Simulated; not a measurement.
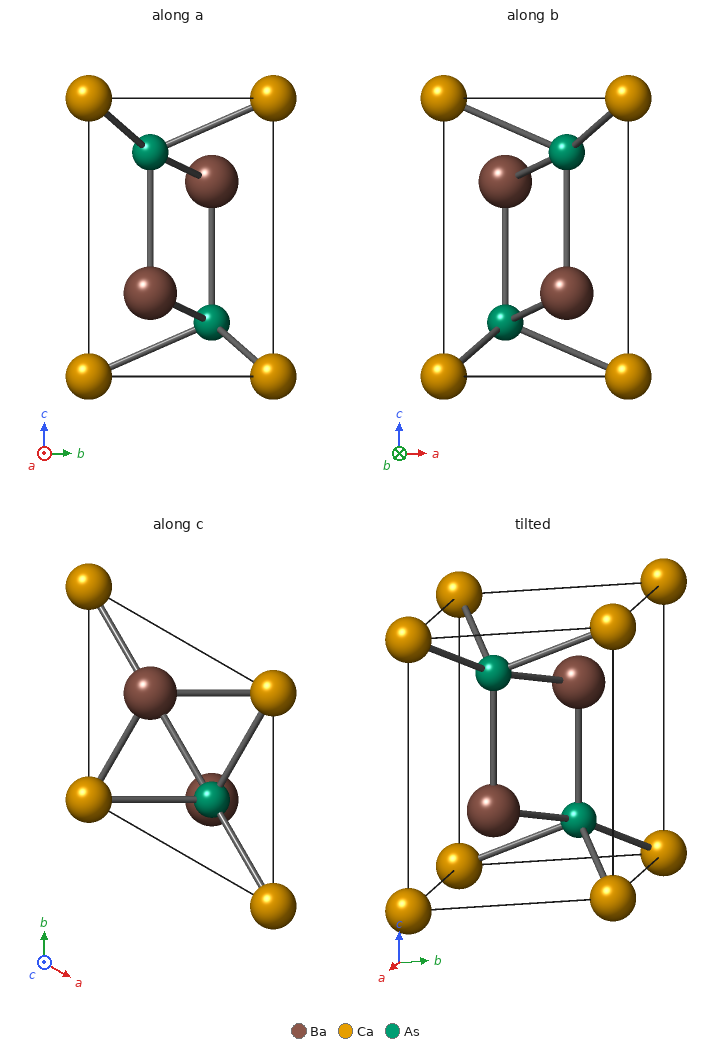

Ball-and-stick representation of a periodic structure, projected along the a axis, along the b axis, along the c axis and slightly off an axis. Atoms at the boundary of the conventional unit cell (the box) are drawn once for each face, edge or corner they touch.

Lattice parameters: a = 5.282 Å, b = 5.282 Å, c = 6.898 Å, α = 90.00°, β = 90.00°, γ = 120.00°. Put a along x and b in the xy plane.

### Record the structure as a POSCAR file, with free fractional coordinates to two decimals.

```
Ba Ca As
1.0
     5.282    0.000    0.000
    -2.641    4.575    0.000
     0.000    0.000    6.898
Ba Ca As
2 1 2
Direct
  0.3333 0.6667 0.70
  0.6667 0.3333 0.30
  0.00 0.00 0.00
  0.3333 0.6667 0.19
  0.6667 0.3333 0.81
```

The structure was taken from a structure type filled with these elements by a generator (whether the compound takes this form wasn't checked). The geometry comes from a coarse first relaxation with the program, DFT PBEsol, scalar-relativistic, plane waves, PAW.

Time and hardware: the PBEsol cell relaxation behind this (5 atoms in its input) took 24 s on 2 threads (processor not recorded). The program was a development build.
